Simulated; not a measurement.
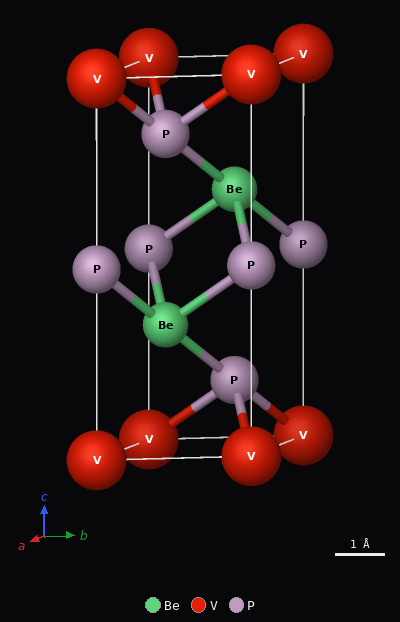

The input geometry (ball-and-stick view of the cell of the calculation, seen slightly off an axis).

**Single-point calculation of Be2VP3**

The run: single-point calculation of Be2VP3 (P-3m1, 6 atoms in the cell). Method and program: DFT PBE, scalar-relativistic, plane waves, PAW, spin-polarised.

The structure was made by a generator, so it may or may not be a known phase. Figures and captions count atoms from 1; the log counts them from 0 in places.

## Output
```
Engine: dft, x86_64-unknown-linux-gnu
Pseudopotentials: kind: paw
Pseudopotential: Be, paw, valence charge 2, recommended cutoff 420 eV (normal), Be.paw
Pseudopotential: V, paw, valence charge 13, recommended cutoff 420 eV (normal), V.paw
Pseudopotential: P, paw, valence charge 5, recommended cutoff 420 eV (normal), P.paw
Functional definition: PBE
  parameter kappa = 0.804
  parameter beta = 0.06672455060314922
  exchange = pbe_x(kappa = kappa, mu = beta*pi^2/3)
  correlation = pbe_c(beta = beta)
Crystal: 6 atoms, lattice volume = 72.448 Å³
Basis set: ecut = 420 eV, 1407 PW (Γ), exchange–correlation on 48×48×108 points (8 copies of the dense FFT grid, shifted against one another)
Bands: 23, of which v1, the nominal top of the filled ones, is band 16 counted from 1 (15 counted from 0)
Symmetry: 12 space group operations
Space group: P-3m1 (ITA 164), of the structure as read, at distance tolerance 4.2e-5 Å
Magnetic group: BNS 164.85 (UNI 1315), of the structure as read, at distance tolerance 4.2e-5 Å
k-points: 14 of 72
Non-local potential: Be, projectors of the file, l = 0: 2, l = 1: 2, l = 2: 1
Non-local potential: V, projectors of the file, l = 0: 3, l = 1: 2, l = 2: 3, l = 3: 1
Non-local potential: P, projectors of the file, l = 0: 2, l = 1: 2, l = 2: 2
PAW form: soft (Blöchl's): semilocal exchange-correlation on the pseudo side does not see the compensation charge
PAW one-centre angular grid: Be, 110 points (default); XC on 64 Gauss nodes
PAW one-centre angular grid: V, 590 points (default); XC on 64 Gauss nodes
PAW one-centre angular grid: P, 110 points (default); XC on 64 Gauss nodes
Initial density: superposition of atomic densities (chi_scale 0.1, normalization cell)
Starting moments: Σ|m| = 2 μB on 1 of 6 sites
Initial wavefunctions: pseudopotential atomic-orbital guess
Functional: x = pbe(κ = 0.804, μ = 0.2195149727645171), c = pbe(β = 0.06672455060314922)
SCF iter   1: F=—  HF=-5364.781945 eV  |F-HF|=—  |Δ(HF+E_count)|=         —  Δρ=3.87e-2 (↑3.87e-2 ↓3.83e-2)  dr2=2.45e0  dr2_m=8.20e-1  M=1.081 μB ∫|m|=1.277 μB  β_m=0.30  ethr=3.10e-3  ⟨swp⟩=7.0  Hψ=3467  notcnv=0
preconditioner: auto → Kerker (q_TF=auto, 2.381 Å⁻¹)  [metal: Δε(μ)=0.040 eV  Ē_g=7.837 eV  σ=0.100 eV  W_gap=0.22  n_scr=24 (ndim 8)  ℏωp=21.4 eV  f_vac=0.000  D(μ)=2.56/eV (n_scr^D=24)]
spin=Collinear: Kerker preconditioning applied to the charge; magnetization (m = ρ↑ − ρ↓) channel mixes plain (no charge-response kernel on spin).
SCF iter   2: F=—  HF=-5364.746951 eV  |F-HF|=—  |Δ(HF+E_count)|=   3.50e-2  Δρ=3.14e-2 (↑3.14e-2 ↓2.96e-2)  dr2=1.27e0  dr2_m=5.22e-1  M=0.972 μB ∫|m|=1.192 μB  β_m=0.30  ethr=3.10e-3  ⟨swp⟩=1.5  Hψ=918  notcnv=0  defer=2
SCF iter   3: F=—  HF=-5364.643064 eV  |F-HF|=—  |Δ(HF+E_count)|=   1.04e-1  Δρ=2.46e-2 (↑2.05e-2 ↓2.46e-2)  dr2=5.80e-2  dr2_m=3.33e-1  M=0.857 μB ∫|m|=1.106 μB  β_m=0.30  ethr=3.10e-3  ⟨swp⟩=2.1  Hψ=973  notcnv=0  defer=2
SCF iter   4: F=—  HF=-5364.688134 eV  |F-HF|=—  |Δ(HF+E_count)|=   4.51e-2  Δρ=1.99e-2 (↑1.99e-2 ↓1.87e-2)  dr2=1.42e-2  dr2_m=2.44e-1  M=0.770 μB ∫|m|=0.998 μB  β_m=0.30  ethr=1.81e-4  ⟨swp⟩=1.5  Hψ=875  notcnv=0  defer=40
SCF iter   5: F=—  HF=-5364.718420 eV  |F-HF|=—  |Δ(HF+E_count)|=   3.03e-2  Δρ=1.66e-2 (↑1.66e-2 ↓1.57e-2)  dr2=3.24e-3  dr2_m=1.73e-1  M=0.684 μB ∫|m|=0.917 μB  β_m=0.30  ethr=4.43e-5  ⟨swp⟩=2.7  Hψ=1035  notcnv=0  defer=40
SCF iter   6: F=—  HF=-5364.740982 eV  |F-HF|=—  |Δ(HF+E_count)|=   2.26e-2  Δρ=1.38e-2 (↑1.38e-2 ↓1.37e-2)  dr2=9.56e-4  dr2_m=1.25e-1  M=0.609 μB ∫|m|=0.839 μB  β_m=0.30  ethr=1.01e-5  ⟨swp⟩=2.3  Hψ=959  notcnv=0  defer=40
SCF iter   7: F=—  HF=-5364.757255 eV  |F-HF|=—  |Δ(HF+E_count)|=   1.63e-2  Δρ=1.19e-2 (↑1.19e-2 ↓1.19e-2)  dr2=1.56e-4  dr2_m=9.37e-2  M=0.545 μB ∫|m|=0.764 μB  β_m=0.30  ethr=2.99e-6  ⟨swp⟩=2.0  Hψ=995  notcnv=0  defer=40
SCF iter   8: F=—  HF=-5364.769860 eV  |F-HF|=—  |Δ(HF+E_count)|=   1.26e-2  Δρ=1.04e-2 (↑1.04e-2 ↓1.03e-2)  dr2=1.92e-4  dr2_m=7.11e-2  M=0.489 μB ∫|m|=0.695 μB  β_m=0.30  ethr=4.88e-7  ⟨swp⟩=2.0  Hψ=1053  notcnv=0  defer=40
SCF iter   9: F=—  HF=-5364.779727 eV  |F-HF|=—  |Δ(HF+E_count)|=   9.87e-3  Δρ=9.05e-3 (↑9.05e-3 ↓8.97e-3)  dr2=1.72e-4  dr2_m=5.39e-2  M=0.442 μB ∫|m|=0.634 μB  β_m=0.30  ethr=4.88e-7  ⟨swp⟩=2.0  Hψ=1040  notcnv=0  defer=40
SCF iter  10: F=—  HF=-5364.787485 eV  |F-HF|=—  |Δ(HF+E_count)|=   7.76e-3  Δρ=7.92e-3 (↑7.71e-3 ↓7.92e-3)  dr2=3.10e-4  dr2_m=4.05e-2  M=0.403 μB ∫|m|=0.581 μB  β_m=0.30  ethr=4.88e-7  ⟨swp⟩=2.0  Hψ=993  notcnv=0  defer=40
Mixer restart at iter 10: flushing history
spin-set hold released at iteration 10 (site moments contracting): the magnetisation degrees of freedom join the quasi-Newton model from the next iteration; the mixer history was flushed
SCF iter  11: F=—  HF=-5364.793571 eV  |F-HF|=—  |Δ(HF+E_count)|=   6.09e-3  Δρ=7.00e-3 (↑7.00e-3 ↓6.70e-3)  dr2=1.38e-4  dr2_m=3.12e-2  M=0.369 μB ∫|m|=0.532 μB  β_m=0.33  ethr=4.88e-7  ⟨swp⟩=2.0  Hψ=985  notcnv=0  defer=40
SCF iter  12: F=—  HF=-5364.810689 eV  |F-HF|=—  |Δ(HF+E_count)|=   1.71e-2  Δρ=5.45e-3 (↑2.27e-3 ↓5.45e-3)  dr2=1.63e-2  dr2_m=9.71e-3  M=0.241 μB ∫|m|=0.360 μB  β_m=0.45  ethr=4.32e-7  ⟨swp⟩=2.6  Hψ=1285  notcnv=0  defer=40
SCF iter  13: F=—  HF=-5364.819235 eV  |F-HF|=—  |Δ(HF+E_count)|=   8.55e-3  Δρ=1.19e-3 (↑1.19e-3 ↓1.07e-3)  dr2=2.08e-4  dr2_m=7.98e-4  M=0.095 μB ∫|m|=0.147 μB  β_m=0.72  ethr=4.32e-7  ⟨swp⟩=3.0  Hψ=1387  notcnv=0  defer=40
SCF iter  14: F=—  HF=-5364.820964 eV  |F-HF|=—  |Δ(HF+E_count)|=   1.73e-3  Δρ=6.75e-4 (↑6.13e-4 ↓6.75e-4)  dr2=7.23e-5  dr2_m=2.65e-4  M=0.055 μB ∫|m|=0.083 μB  β_m=0.86  ethr=4.32e-7  ⟨swp⟩=2.0  Hψ=1120  notcnv=0  defer=41
SCF iter  15: F=—  HF=-5364.821735 eV  |F-HF|=—  |Δ(HF+E_count)|=   7.71e-4  Δρ=1.70e-4 (↑1.70e-4 ↓1.35e-4)  dr2=7.00e-6  dr2_m=1.48e-5  M=0.008 μB ∫|m|=0.011 μB  β_m=0.93  ethr=2.26e-7  ⟨swp⟩=2.4  Hψ=1123  notcnv=0  defer=43
SCF iter  16: F=—  HF=-5364.821770 eV  |F-HF|=—  |Δ(HF+E_count)|=   3.50e-5  Δρ=5.57e-5 (↑3.89e-5 ↓5.57e-5)  dr2=8.84e-6  dr2_m=5.12e-7  M=-0.000 μB ∫|m|=0.001 μB  β_m=0.97  ethr=2.19e-8  ⟨swp⟩=2.0  Hψ=1067  notcnv=0  defer=43
SCF iter  17: F=—  HF=-5364.821770 eV  |F-HF|=—  |Δ(HF+E_count)|=   3.29e-7  Δρ=1.27e-5 (↑1.27e-5 ↓4.58e-6)  dr2=2.84e-7  dr2_m=1.86e-8  M=0.000 μB ∫|m|=0.000 μB  β_m=0.98  ethr=2.19e-8  ⟨swp⟩=1.8  Hψ=749  notcnv=0  defer=43
iter 18 did not close the SCF: its close was put off for a magnetic moment that had not settled (scf_convergence_deferred on its scf_iter line)
SCF iter  18: F=-5364.821770 eV  HF=-5364.821770 eV  |F-HF|=2.99e-8  |Δ(HF+E_count)|=   7.16e-9  Δρ=3.87e-6 (↑2.67e-6 ↓3.87e-6)  dr2=3.46e-8  dr2_m=1.49e-9  M=0.000 μB ∫|m|=0.000 μB  β_m=0.99  ethr=3.13e-10  ⟨swp⟩=8.2  Hψ=2662  notcnv=0
iter 19 did not close the SCF: its close was put off for a magnetic moment that had not settled (scf_convergence_deferred on its scf_iter line)
SCF iter  19: F=-5364.821770 eV  HF=-5364.821770 eV  |F-HF|=1.26e-10  |Δ(HF+E_count)|=   1.13e-9  Δρ=7.74e-7 (↑7.74e-7 ↓3.95e-7)  dr2=3.03e-10  dr2_m=1.99e-10  M=-0.000 μB ∫|m|=0.000 μB  β_m=1.00  ethr=1.08e-10  ⟨swp⟩=1.9  Hψ=1746  notcnv=0
SCF iter  20: F=-5364.821770 eV  HF=-5364.821770 eV  |F-HF|=9.12e-10  |Δ(HF+E_count)|=  3.21e-10  Δρ=4.64e-7 (↑4.64e-7 ↓3.59e-7)  dr2=9.43e-10  dr2_m=3.15e-12  M=0.000 μB ∫|m|=0.000 μB  ethr=1.00e-12  ⟨swp⟩=1.0  Hψ=1802  notcnv=0
WARN: the starting moments were not kept: the SCF closed with an absolute magnetisation of 5.3e-6 μB, where they sum to 2 μB in size (1 site). That is at most 0.1 of that sum. Measured as dr2_m measures the in/out step, that magnetisation stands 1.3e-11 eV from none, at or under the dr2_threshold of 1.0e-7 eV: it is no larger than a step whose dr2_m would equal this threshold. The system may hold no moment; this SCF shows only that its start led to no more than that. To try another start: raise the starting moments (crystal.atoms[].spin, magnetization.per_species, magnetization.initial_magnetization, or on a non-collinear deck that types none of these the spinor_matrix: blocks that start its atoms; where the total moment is fixed, keep their sum and leave initial_magnetization as it is; typed ones take the place of any that the run laid by itself, positive ones on a crystal's lanthanoids without a Hubbard term where scf.initial_density.shell_occupations: [] is typed) or, if the notice of its spin-set hold's release reads "site moments contracting" or "site moments show no strong build", lengthen the hold (scf.mixing.spin_hold: { on: { confirm: 4 } }). Each may lead to a state that holds a moment. A second SCF, from the converged charge density, with the starting moments and any scf.initial_density.shell_occupations laid on it anew, would have followed, and was not run: the deck does not ask for one (magnetization.retry_lost_moments is false, the default). To let it run, set magnetization.retry_lost_moments: true and run the deck again, where that key's refused combinations let it; where memory then withholds it, that run's warning says so.
SCF 1 converged in 20 iterations: F = -5364.821770 eV  dr2 = 9.43e-10
  greatest PAW one-centre occupation: 1.000 electrons in one spin orbital (limit 2), on the V atom at site 2 (counted from 0), in its partial waves of l = 0
```

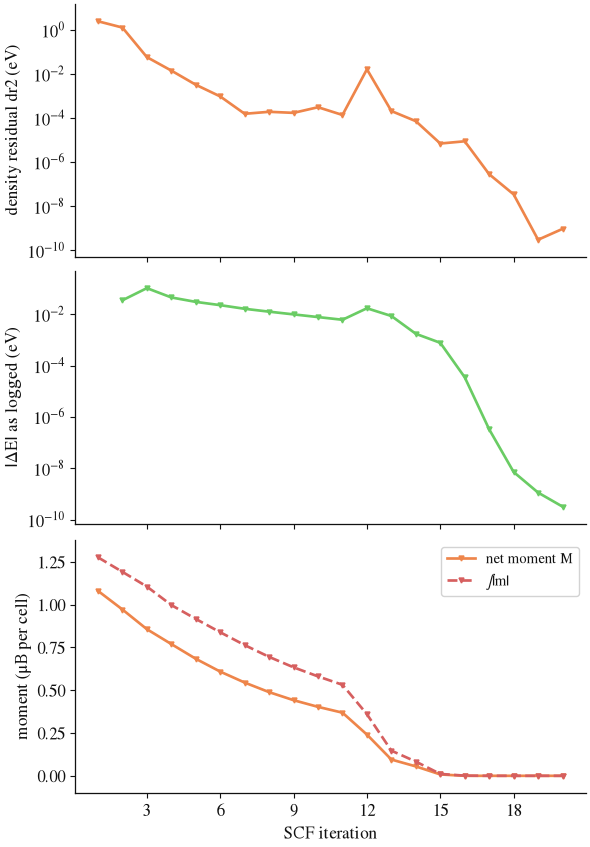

Convergence of the self-consistent field: density residual dr2, size of the energy change and magnetic moment against the SCF iteration. The residual falls unevenly and jumps up by a factor of two or more 2 times on the way down. The net moment goes from 1.1 to 0.0 μB per cell, and ∫|m| falls to zero.

```
SCF converged after 20 iterations
Magnetization: 0.0000 μB (16.0000 up, 16.0000 down)
Absolute magnetization: 0.0000 μB (∫|ρ↑−ρ↓|, with the PAW one-centre terms)
Spin contamination: 0.0000 ħ² per cell (⟨S²⟩ above its minimum at these occupations)
Per-site moments (μB) at R_I (Å): [(7.796866753143879e-8, 0.9463445436024914), (7.796866756275069e-8, 0.9463445436024913), (3.4813991422019118e-6, 0.9463445625293825), (-1.0774987705127324e-8, 0.9463445625293825), (-2.498214591054212e-7, 0.9463445436024913), (-2.4982145915505684e-7, 0.9463445436024914)]
Free energy (F): -5364.821770 eV
Harris-Foulkes:  -5364.821770 eV  (|F-HF|=9.12e-10)
Internal energy: -5364.810240 eV  (E = F + TS)
E sigma→0 (E₀):  -5364.816005 eV
Entropy (-TS):   -0.011530 eV (-1.922 meV/atom)
Fermi energy:    11.294566 eV
--- Per-component energies (eV) ---
  E_band       = -124.985392
  E_kinetic    = 598.760767
  E_local      = -2152.295180  (includes V_loc(G=0)·N_el)
  E_nonlocal   = 66.793626
  E_hartree    = 990.976299
  E_xc         = -358.684021
  E_vxc        = -395.120232  (∫ρ·V_xc dr)
  E_paw        = -2941.160652  (= ΣΔE_a)
  E_vpaw       = -225.079116  (= ΣTr[D̂ρ^β])
  E_aug_tail   = 0.000264  (compensation charges beyond the density's cutoff)
  E_ewald      = -1569.201343
  E_smearing   = -0.011530  (= −TS)
  E_closure    = 0.000000  (closes the sum)
  Σ components = -5364.821770   (vs F -5364.821770, Δ=0.00e0)
--- Forces (eV/Å), atoms counted from 1 ---
  atom   1  Be     0.00000000     0.00000000    -0.19232256
  atom   2  Be     0.00000000    -0.00000000     0.19232256
  atom   3  V      0.00000000     0.00000000     0.00000000
  atom   4  P     -0.00000000    -0.00000000     0.00000000
  atom   5  P      0.00000000    -0.00000000     2.01299749
  atom   6  P     -0.00000000     0.00000000    -2.01299749
  max |Σ_I F_I| component: 5.92e-31 eV/Å
--- Stress (GPa, compression-positive) ---
        9.071108       0.000000       0.000000
       -0.000000       9.071108      -0.000000
        0.000000      -0.000000      22.588061
  P = ⅓ Tr σ = 13.5768 GPa (135.768 kbar)
--- Band table (eV; the first three rows and the last of 28) ---
  k-point 0 ↑: bands = ["-53.0991", "-27.0045", "-27.0045", "-26.9490", "-2.8084", "-0.9312", "-0.7919", "5.5863", "6.3875", "8.2971", "8.2971", "10.8845", "10.8845", "11.8296", "12.4994", "12.4994", "12.5273", "12.5273", "12.5296", "14.1341", "14.1341", "16.8495", "17.1624"]
  k-point 1 ↑: bands = ["-53.0991", "-27.0045", "-27.0045", "-26.9490", "-2.4031", "-2.1765", "0.4663", "3.8575", "8.3001", "8.3001", "8.9532", "10.1377", "10.8591", "10.8591", "12.3721", "12.3721", "12.6134", "12.6134", "12.7896", "14.7780", "14.7780", "15.5336", "15.5336"]
  k-point 2 ↑: bands = ["-53.0960", "-27.0390", "-27.0126", "-26.9430", "-2.3500", "-0.6077", "-0.3449", "6.0272", "6.1556", "7.8665", "8.4157", "9.2483", "9.9669", "10.1370", "11.3923", "11.5133", "12.2523", "12.5991", "12.9300", "13.8733", "14.6088", "15.0347", "16.4915"]
  k-point 13 ↓: bands = ["-53.0850", "-27.0996", "-27.0996", "-26.9221", "1.0348", "1.0348", "1.7041", "4.9363", "4.9363", "5.3079", "6.3983", "6.3983", "7.9821", "8.3790", "8.3790", "9.7361", "11.8739", "12.2335", "12.2335", "12.8963", "12.8963", "16.7816", "16.7816"]
--- Löwdin populations: 6 sites ---
  site symbol       q [e]    m [muB]
     0     Be      0.6109     0.0000
     1     Be      0.6109     0.0000
     2      V     12.6042     0.0000
     3      P      6.0743    -0.0000
     4      P      5.6234    -0.0000
     5      P      5.6234    -0.0000
  spilling = 0.026656 (of n_electrons = 32.000000)
```

## File populations.tsv
```
# site	symbol	l	j	q_up	q_dn
# orbitals = lowdin
# n_electrons = 32.000000
# spilling = 0.026656
0	Be	0_2S	-	0.305429	0.305429
1	Be	0_2S	-	0.305429	0.305429
2	V	0_3S	-	0.990624	0.990624
2	V	0_4S	-	0.239812	0.239812
2	V	1_3P	-	2.991842	2.991842
2	V	2_3D	-	2.079830	2.079826
3	P	0_3S	-	0.890840	0.890840
3	P	1_3P	-	2.146308	2.146308
4	P	0_3S	-	0.806693	0.806693
4	P	1_3P	-	2.005002	2.005002
5	P	0_3S	-	0.806693	0.806693
5	P	1_3P	-	2.005002	2.005002
```

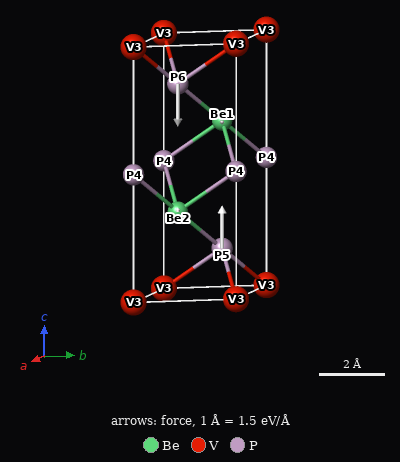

Forces on the atoms as white arrows (ball-and-stick view of the cell of the calculation, seen slightly off an axis; atoms are numbered from 1 in the order of the input). The largest act on P5, P6 (2.01 eV/Å). The geometry is not a stationary point of this energy.

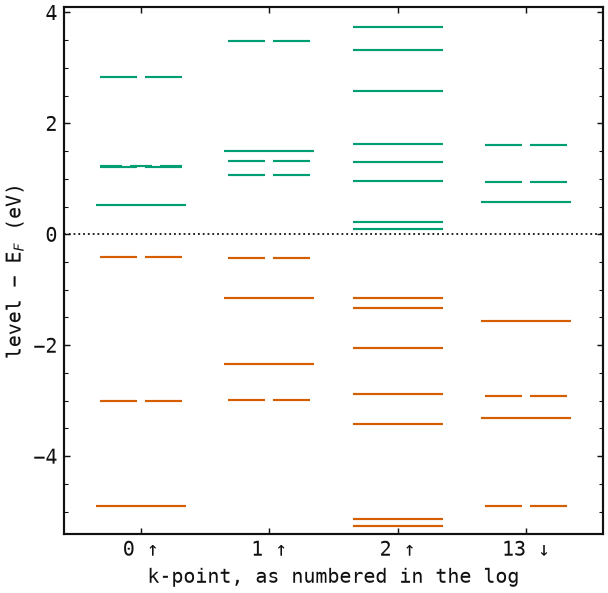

Kohn–Sham levels near the Fermi level (dotted) at the few k-points that the log prints; levels within 0.02 eV of each other stand side by side. The system is metallic on the full mesh.

This output came from the following input.

## The input
```yaml
crystal:
  lattice:
    - [3.24444438, 0.0, 0.0]
    - [-1.62222219, 2.80977125, 0.0]
    - [0.0, 0.0, 7.94723323]
  atoms:
    - { symbol: Be, position: [0.33333333, 0.66666667, 0.66666667] }
    - { symbol: Be, position: [0.66666667, 0.33333333, 0.33333333] }
    - { symbol: V, position: [0.0, 0.0, 0.0], spin: 2.0 }
    - { symbol: P, position: [0.0, 0.0, 0.5] }
    - { symbol: P, position: [0.33333333, 0.66666667, 0.16666667] }
    - { symbol: P, position: [0.66666667, 0.33333333, 0.83333333] }
basis:
  ecutwfc: 420
kpoints:
  mp_grid: { grid: [6, 6, 2] }
hamiltonian:
  xc: pbe
scf:
  occupations: { method: gaussian, width: 0.1 }
  lower_state_search: "off"
output:
  forces: true
  stress: true
  eigenvalues: true
  populations: true
magnetization:
  spin_polarized: true
```

Launch command:
```bash
dft run input.yaml --threads 1 --pin off --max-ram 2560MiB --backend cpu --events-out ev --progress --plain --runs-dir out
```

## Results in brief

| quantity | value |
| --- | --- |
| outcome | converged |
| space group (tolerance 0.01 Å) | P-3m1 (164) |
| electrons treated | 32 |
| free energy | −5364.8218 eV |
| Fermi energy | 11.295 eV |
| gap on the k-point mesh | none (metallic) |
| net moment of the cell | 0.00 μB |
| integrated absolute moment | 0.00 μB |
| pressure | 13.58 GPa |
| largest force (length of the vector) | 2.013 eV/Å |
| hardware | 1 thread of Intel Xeon @ 2.50GHz (Skylake/Cascade Lake), 12 GiB of memory available, shared host |
| wall time | 6.3 s |
| peak memory | 0.4 GiB |

## Notes

Warnings of the run: some starting moments were not kept.
